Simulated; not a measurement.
CH6AlBGe

```yaml
atoms:
  - { symbol: C, position_ang: [-0.5511, 0.5772, 0.5307] }
  - { symbol: Al, position_ang: [-0.5429, 0.0064, -1.5321] }
  - { symbol: B, position_ang: [0.7855, 0.8404, -0.0140] }
  - { symbol: Ge, position_ang: [-2.1560, 1.3100, -0.4201] }
  - { symbol: H, position_ang: [1.8987, 0.7207, 0.4264] }
  - { symbol: H, position_ang: [0.8119, 1.1822, -1.2706] }
  - { symbol: H, position_ang: [-0.6577, 0.1023, 1.5124] }
  - { symbol: H, position_ang: [-0.1010, -1.1779, -2.4791] }
  - { symbol: H, position_ang: [-2.2297, 2.8400, -0.3199] }
  - { symbol: H, position_ang: [-3.4425, 0.6688, 0.1233] }
```

Geometry: PBE0-D3(BJ)/def2-SVP.

Method: isolated molecule in a Gaussian basis; Kohn-Sham density functional theory, functional PBE0.

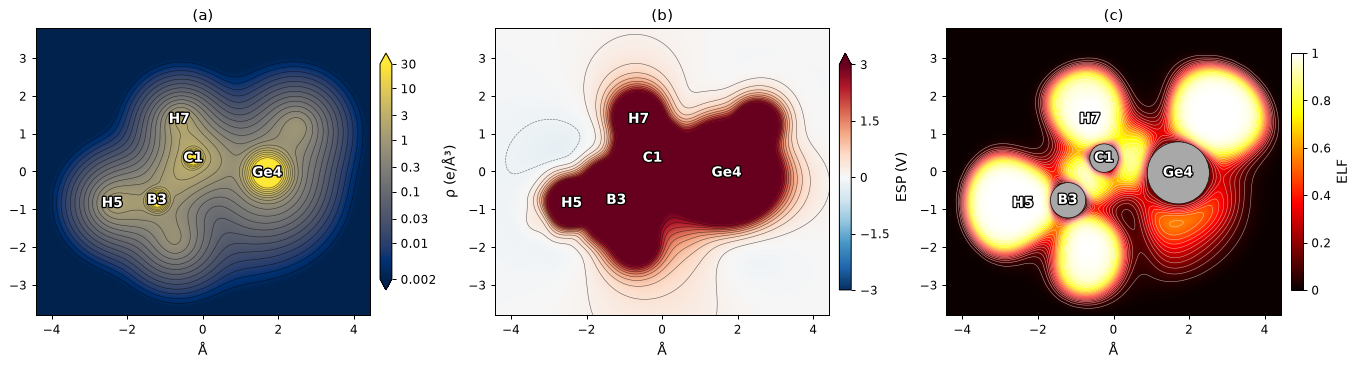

Figure 1. (a) electron density; (b) electrostatic potential; (c) ELF on the plane of atoms B3, C1 and Ge4. Grey discs cover the atomic cores in the ELF map.

Describe what can be read from this map.

- Atoms in the plane: C, B, Ge and H.
- C–B (1.47 Å): ρ at the midpoint is about 1.6 e/Å³; the ELF peaks at about 0.95 between the atoms: a covalent bond.
- C–Ge (2.00 Å): ρ is about 0.77 e/Å³ halfway; the ELF peaks at about 0.90 in the valence shell of C, 0.7 Å from its nucleus, and is about 0.65 at the midpoint.
- C–H (1.10 Å): ρ is about 2 e/Å³ halfway; the ELF climbs to about 1 towards the hydrogen, as it does in any bond to H; a covalent bond by its length.
- B–H (1.20 Å): ρ is about 1.2 e/Å³ halfway; the ELF climbs to about 1 towards the hydrogen (a covalent bond by its length).
- The potential has no marked negative region in this plane.

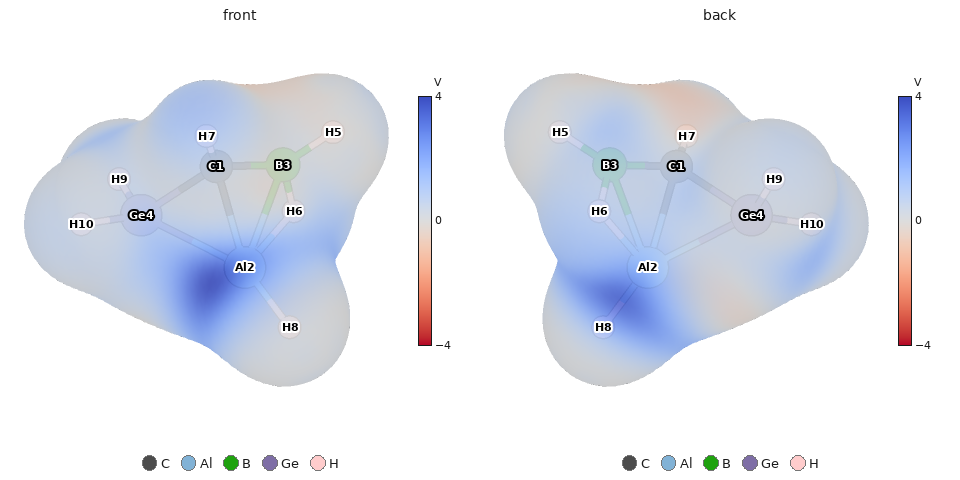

Figure 2. The electrostatic potential painted on the density surface at 0.004 e/bohr³, seen from the front and from behind; red is negative and blue positive.

Where is the surface potential most negative and most positive?

The most negative region (about −0.6 V) lies over C1, the most positive (about +3.6 V) over Al2.

What dipole moment does the calculation give?

Its dipole moment is 0.60 D.

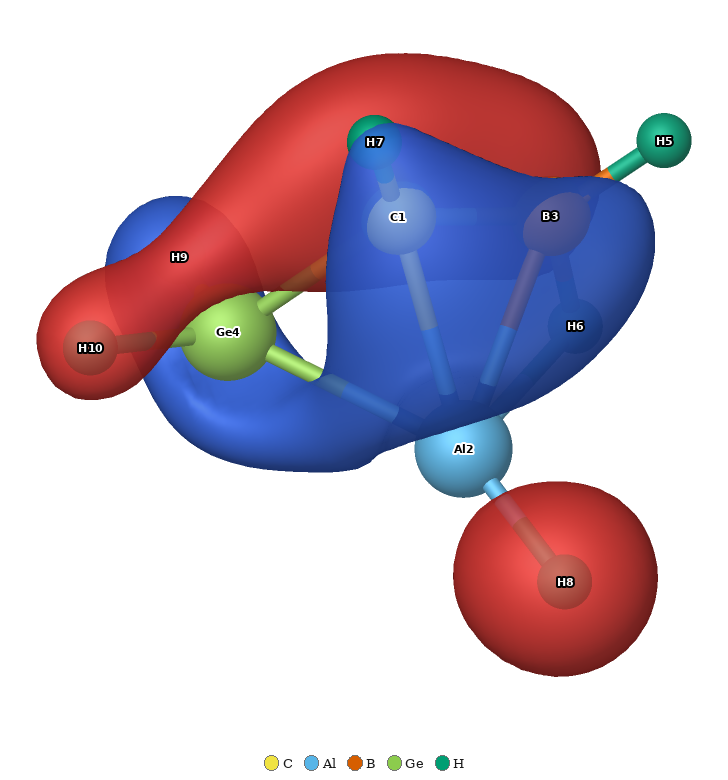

Figure 3. The HOMO−1 at ±0.1 Å⁻³ᐟ² (red and blue are the two phases), seen across its widest extent.

What is the character of this orbital?

It lies mainly on C1 (about 35 %), B3 (about 15 %), Ge4 (about 15 %), Al2 (about 15 %) and H8 (about 10 %). Its energy is −7.75 eV.

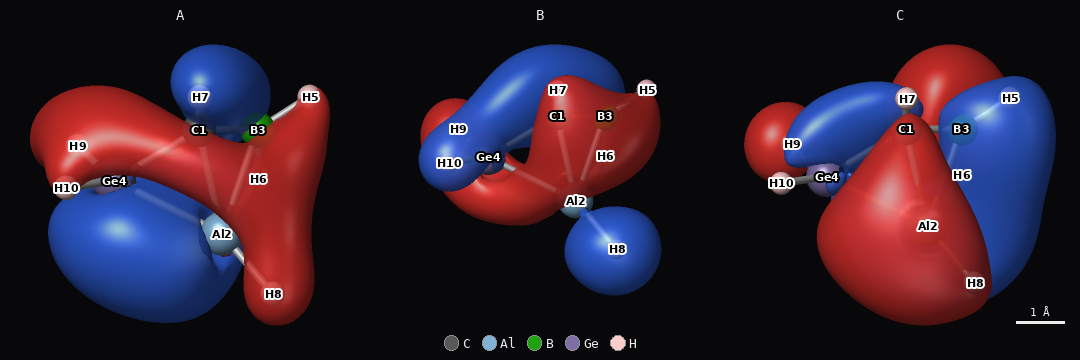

Figure 4. Three frontier orbitals at ±0.06 Å⁻³ᐟ² (blue and red are the two phases), in no order.

Which picture is the HOMO−1, the HOMO and the LUMO?

B is the HOMO−1 (−7.75 eV). Its weight (Hirshfeld) is mainly on C1 (about 35 %), B3 (about 15 %), Ge4 (about 15 %), Al2 (about 15 %) and H8 (about 10 %). A is the HOMO (−6.63 eV). By Hirshfeld shares it lies mainly on Ge4 (about 40 %), Al2 (about 25 %), C1 (about 15 %) and B3 (about 10 %). C is the LUMO (−1.48 eV). It lies mainly on Al2 (about 40 %), B3 (about 25 %), Ge4 (about 10 %), C1 (about 5 %) and H6 (about 5 %).

What is the HOMO–LUMO gap?

5.15 eV between the orbital energies.

Timing: the run behind this (10 atoms in its input) needed 4.8 s on 2 threads of Intel Xeon 6975P-C (Granite Rapids). Command: `dft run input.yaml --threads 2 --pin off --max-ram 4350MiB --events-out events.jsonl --progress --plain --runs-dir runs`. The host was shared, so the time is rough. The program was a development build.
